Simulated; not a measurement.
The Am⁹⁺ ion; electrons: [Rn]. Method: Dirac Kohn-Sham, PBE, spin-unpolarised, spherical densities, finite nucleus; computed with the in-house radial solver.

```
Z 95
configuration [Rn]
relativity Dirac
functional pbe,pbe
spin unpolarised
j_filling energy
nucleus finite rms 5.9048 fm
c 137.035999084
```

Wanted: the electron density ρ(r) on a logarithmic scale.

The density falls from 3.3×10⁶ electrons/bohr³ at the inner end (r = 0.00053 bohr) to 0.001 at r = 2.85 bohr, a common measure of the size of an atom or ion. The steps in the slope mark the shells; the radial density has its minima at 0.017, 0.071 and 0.20 bohr.

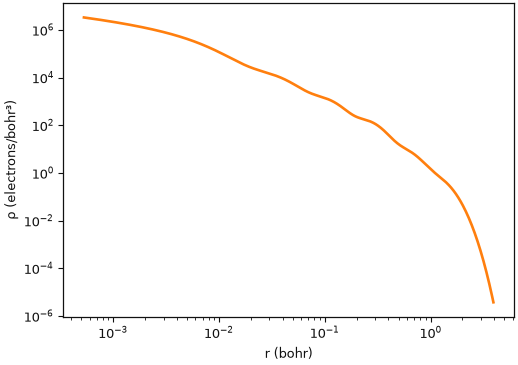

Run time: the run behind this needed 0.22 s (wall time) on one thread (processor not recorded).
